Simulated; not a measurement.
## Run report: C$_{5}$H$_{12}$Si, energy and gradient calculation

System: C$_{5}$H$_{12}$Si, SMILES C=C[Si](C)(C)C.
Method: B3LYP/3-21G, RKS.

The geometry comes from this level: PBE0-D4/def2-TZVP. Figures and captions count atoms from 1; the log counts them from 0 in places.

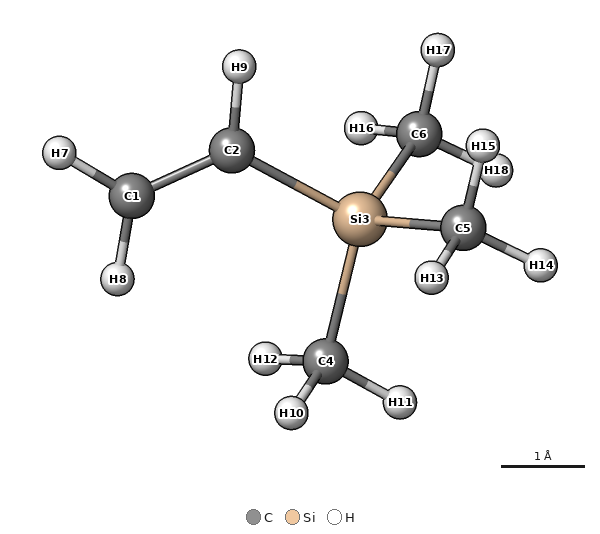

**Figure 1.** The structure (ball-and-stick view, seen at a tilt; atoms are numbered from 1 in the order of the input). Bond lengths as drawn: C–C 1.33 Å, C–H 1.09 Å and C–Si 1.87 to 1.88 Å.

**Input file**
```yaml
crystal:
  periodic: [false, false, false]
  atoms:
    - {symbol: C, position_ang: [-2.463470, -0.560850, 0.441110]}
    - {symbol: C, position_ang: [-1.600000, 0.041460, -0.372240]}
    - {symbol: Si, position_ang: [0.250010, 0.097990, -0.111240]}
    - {symbol: C, position_ang: [0.693770, -0.817270, 1.461280]}
    - {symbol: C, position_ang: [0.791320, 1.889350, 0.012330]}
    - {symbol: C, position_ang: [1.095130, -0.702450, -1.581740]}
    - {symbol: H, position_ang: [-3.533840, -0.570330, 0.252000]}
    - {symbol: H, position_ang: [-2.138230, -1.076560, 1.340760]}
    - {symbol: H, position_ang: [-2.008990, 0.536650, -1.254490]}
    - {symbol: H, position_ang: [0.218540, -0.365270, 2.335650]}
    - {symbol: H, position_ang: [1.775050, -0.792910, 1.621980]}
    - {symbol: H, position_ang: [0.389440, -1.865980, 1.413780]}
    - {symbol: H, position_ang: [0.321910, 2.383320, 0.866720]}
    - {symbol: H, position_ang: [1.875770, 1.963820, 0.132240]}
    - {symbol: H, position_ang: [0.516990, 2.446350, -0.887640]}
    - {symbol: H, position_ang: [0.807560, -1.752570, -1.676110]}
    - {symbol: H, position_ang: [0.825840, -0.197420, -2.513330]}
    - {symbol: H, position_ang: [2.183160, -0.657310, -1.481070]}
basis:
  gaussian:
    orbitals: 3-21G.json
hamiltonian:
  xc: {name: B3LYP}
accuracy: high
output: {forces: true, orbitals: {seedname: orbitals}}
```

Run on 1 thread of Arm Neoverse V2, 24 GiB of memory available, shared host.

Command:
```bash
dft run run.yaml --threads 1 --pin off --max-ram 3480MiB --events-out events.jsonl --progress --plain --runs-dir runs
```

**Log**
```
Functional definition: B3LYP
  name "B3LYP"
  parameter a0 = 0.2
  parameter ax = 0.72
  parameter ac = 0.81
  exchange = (1 - a0 - ax)*slater_x + ax*b88_x + a0*exact_x
  correlation = (1 - ac)*vwn_rpa_c + ac*lyp_c
2067 factors; integrals over basis functions are off by at most 1.5e-8 eV
mean field evaluation 1: about -13177.3178 eV, gradient 7.2e1 eV
mean field evaluation 2: about -13175.6413 eV, gradient 7.2e1 eV
mean field evaluation 4: about -13188.8625 eV, gradient 3.5e0 eV
mean field evaluation 8: about -13188.9147 eV, gradient 5.1e-2 eV
mean field evaluation 16: about -13188.9147 eV, gradient 5.6e-6 eV
mean field -13188.91470871 eV, -484.6836757776 hartree, gradient 2.8e-8 eV, S^2 0.000000; 0 other end points of the search recorded, 0 dependent functions left out
the calculation of the forces begins
reference -13188.91475478 eV, -484.6836774707 hartree; 28, 28 occupied and 54, 54 virtual orbitals, 2067 factors
Total energy: -13188.91475478 eV, -484.6836774707 hartree
Atom 0 at    -2.463470    -0.560850     0.441110 Å, force    -0.242733    -0.176760     0.240351 eV/Å
Atom 1 at    -1.600000     0.041460    -0.372240 Å, force    -0.434459     0.123643    -0.283001 eV/Å
Atom 2 at     0.250010     0.097990    -0.111240 Å, force    -0.179908     0.008709    -0.048489 eV/Å
Atom 3 at     0.693770    -0.817270     1.461280 Å, force     0.182729    -0.324715     0.562546 eV/Å
Atom 4 at     0.791320     1.889350     0.012330 Å, force     0.219267     0.645242     0.045436 eV/Å
Atom 5 at     1.095130    -0.702450    -1.581740 Å, force     0.328613    -0.285607    -0.526403 eV/Å
Atom 6 at    -3.533840    -0.570330     0.252000 Å, force    -0.045191    -0.020431     0.025017 eV/Å
Atom 7 at    -2.138230    -1.076560     1.340760 Å, force    -0.032802    -0.024707     0.033907 eV/Å
Atom 8 at    -2.008990     0.536650    -1.254490 Å, force     0.022384     0.048538    -0.074756 eV/Å
Atom 9 at     0.218540    -0.365270     2.335650 Å, force    -0.053581     0.043198     0.103251 eV/Å
Atom 10 at     1.775050    -0.792910     1.621980 Å, force     0.129390    -0.011239     0.042880 eV/Å
Atom 11 at     0.389440    -1.865980     1.413780 Å, force    -0.034683    -0.119384     0.003740 eV/Å
Atom 12 at     0.321910     2.383320     0.866720 Å, force    -0.046134     0.064487     0.097390 eV/Å
Atom 13 at     1.875770     1.963820     0.132240 Å, force     0.128752     0.029124     0.018081 eV/Å
Atom 14 at     0.516990     2.446350    -0.887640 Å, force    -0.026695     0.078694    -0.100192 eV/Å
Atom 15 at     0.807560    -1.752570    -1.676110 Å, force    -0.024231    -0.121791    -0.017290 eV/Å
Atom 16 at     0.825840    -0.197420    -2.513330 Å, force    -0.023313     0.049771    -0.118263 eV/Å
Atom 17 at     2.183160    -0.657310    -1.481070 Å, force     0.132595    -0.006769    -0.004205 eV/Å
Dipole moment:     0.027646    -0.000083     0.005398 e Å
```

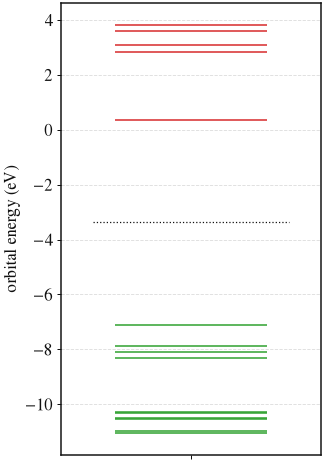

**Figure 2.** Orbital energies near the frontier; the dotted line parts filled from empty levels, and levels within 0.02 eV of each other stand side by side. Highest filled −7.10 eV, lowest empty 0.35 eV, 7.45 eV apart.

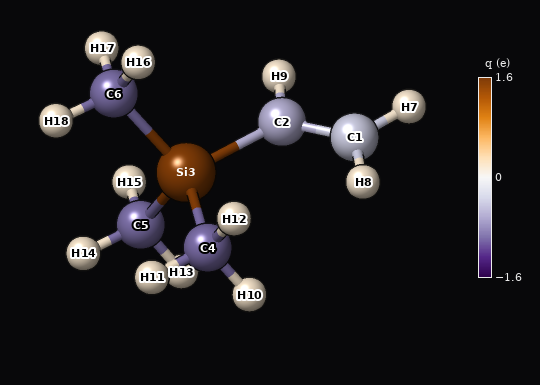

**Figure 3.** Mulliken charges, as the colour of each atom (ball-and-stick view, seen at an oblique angle; atoms are numbered from 1 in the order of the input). By element: C −0.97 to −0.38, Si +1.56 and H +0.18 to +0.20 e.

**Key numbers**

- outcome: converged
- total energy: −484.683677 hartree
- basis functions: 82
- largest force: 0.683 eV/Å
- SCF solution under orbital rotations: stable
- HOMO: −7.10 eV
- LUMO: 0.35 eV
- dipole moment: 0.14 D
- wall time: 14 s
- peak memory: 0.33 GiB
